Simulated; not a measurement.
# C3H6IN: vertical energies of changing the electron count, by script

What does it cost to change the electron count of C3H6IN? The task is vertical energies of changing the electron count, for C3H6IN. SMILES: CC(I)=CN.

All numbers are computed with an electronic-structure code through its Python package. Level of theory: r2SCAN/def2-SVPD.

### Step 1. The structure

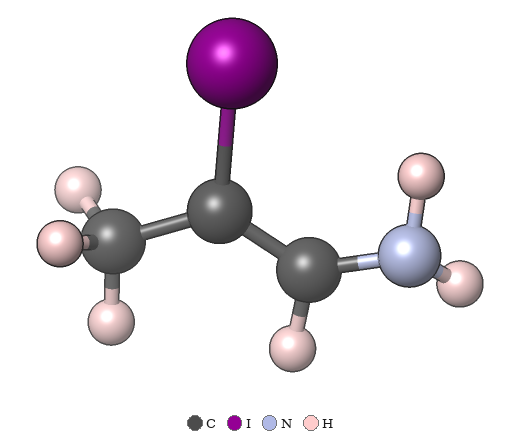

The structure that the script starts from, seen from a chosen angle (carbon dark grey, iodine purple, nitrogen light blue, hydrogen pink).

The script holds or builds the structure itself.

### Step 2. The code

c3h6in.py

```python
"""Removing and adding an electron on C3H6IN at fixed geometry."""

from dataclasses import dataclass

import dft as az


@dataclass
class RunConfig:
    basis_set: str = "def2-SVPD"
    xc: str = "r2scan"


cfg = RunConfig()


def energy_of(molecule, charge=0, unpaired=0):
    calc = (
        molecule.calculation()
        .basis(gaussian=cfg.basis_set)
        .functional(cfg.xc)
    )
    if charge:
        calc = calc.charge(charge)
    if unpaired:
        calc = calc.spin("collinear", total=unpaired)
    return calc.run(threads=1).report["free_energy_ev"]

mol = (
    az.Crystal.molecule()
    .atom("C", (-1.3056, 0.2802, 1.0343))
    .atom("C", (-0.0274, -0.1219, 0.4843))
    .atom("I", (1.3343, -0.7624, 1.882))
    .atom("C", (0.3342, -0.0905, -0.8314))
    .atom("N", (1.4179, -0.4896, -1.4838))
    .atom("H", (-1.2318, 1.184, 1.7094))
    .atom("H", (-2.0022, 0.6523, 0.227))
    .atom("H", (-1.8101, -0.4763, 1.5495))
    .atom("H", (-0.4868, 0.2619, -1.4951))
    .atom("H", (1.65, 0.0929, -2.25))
    .atom("H", (2.1929, -0.5877, -0.8057))
)

# delta-SCF style differences, no relaxation
parent = energy_of(mol, 0, 0)
cation = energy_of(mol, 1, 1)
print(f"E(N)   = {parent:.5f} eV")
print(f"E(N-1) = {cation:.5f} eV  (1 unpaired)")
print(f"vertical ionisation energy {cation - parent:.3f} eV")
anion = energy_of(mol, -1, 1)
print(f"E(N+1) = {anion:.5f} eV  (1 unpaired)")
print(f"vertical electron affinity {parent - anion:.3f} eV" + ("" if anion < parent else " (unbound in this basis)"))
print(f"fundamental gap IP - EA = {cation + anion - 2 * parent:.3f} eV")
```

### Step 3. The calls as engine input

The engine receives this input (first run):

```yaml
crystal:
  periodic: [false, false, false]
  atoms:
    - { symbol: C, position_ang: [-1.3056, 0.2802, 1.0343] }
    - { symbol: C, position_ang: [-0.0274, -0.1219, 0.4843] }
    - { symbol: I, position_ang: [1.3343, -0.7624, 1.882] }
    - { symbol: C, position_ang: [0.3342, -0.0905, -0.8314] }
    - { symbol: "N", position_ang: [1.4179, -0.4896, -1.4838] }
    - { symbol: H, position_ang: [-1.2318, 1.184, 1.7094] }
    - { symbol: H, position_ang: [-2.0022, 0.6523, 0.227] }
    - { symbol: H, position_ang: [-1.8101, -0.4763, 1.5495] }
    - { symbol: H, position_ang: [-0.4868, 0.2619, -1.4951] }
    - { symbol: H, position_ang: [1.65, 0.0929, -2.25] }
    - { symbol: H, position_ang: [2.1929, -0.5877, -0.8057] }
basis:
  gaussian:
    orbitals: def2-SVPD
hamiltonian:
  xc: r2scan
```

### Step 4. The run

Launch:

```
$ python c3h6in.py
```

Log:

```text
E(N)   = -12796.12842 eV
E(N-1) = -12788.49414 eV  (1 unpaired)
vertical ionisation energy 7.634 eV
E(N+1) = -12795.19078 eV  (1 unpaired)
vertical electron affinity -0.938 eV (unbound in this basis)
fundamental gap IP - EA = 8.572 eV
```

Run time: 44 s. Hardware: 1 thread of Intel Xeon 6975P-C (Granite Rapids), shared host; peak memory 0.46 GiB.

### Step 5. Inputs of later runs

The engine's inputs for the other runs:

Run 2, against run 1:

```diff
@@ -19,0 +20,4 @@
+magnetization:
+  spin_polarized: true
+  initial_magnetization: 1.0
+total_charge: 1.0
```

Run 3, against run 1:

```diff
@@ -19,0 +20,4 @@
+magnetization:
+  spin_polarized: true
+  initial_magnetization: 1.0
+total_charge: -1.0
```

### Step 6. The engine's runs

From the records of these 3 runs:

| run | system | unpaired or total moment | energy (eV) | <S²> | SCF cycles | CPU time (s) |
| --- | --- | --- | --- | --- | --- | --- |
| 1 | C3H6IN | not set | -12796.1284 | 0.00 | 17 | 4.7 |
| 2 | C3H6IN, charge +1 | 1 | -12788.4941 | 0.75 | 26 | 13 |
| 3 | C3H6IN, charge -1 | 1 | -12795.1908 | 0.75 | 60 | 26 |

Totals carry meaning only in balanced differences at one level of theory.

### Step 7. Results

| quantity | value |
| --- | --- |
| vertical ionisation energy | 7.634 eV |
| vertical electron affinity | -0.938 eV |
| runs compared | 3 |

The ionisation energy is a difference of two total energies at the neutral geometry. The added electron isn't bound in this basis, so the negative affinity reflects the basis as much as the molecule. At this unrelaxed geometry removing an electron costs 7.63 eV and an added one is unbound in this basis (by 0.94 eV). Reading the output:
- The geometry is a force-field or estimated start, not a minimum of this method, and the basis set is short of its limit. All parts are taken at fixed geometry, without zero-point energy. At an unrelaxed start these energies can be a whole eV from those at the minimum, and a small affinity can change sign.
- def2 sets replace the cores of elements past krypton by effective core potentials.
- A negative electron affinity means that the anion is unbound here; its size hangs on the basis and tends to about zero as the basis grows, and so does its part in any gap built on it.
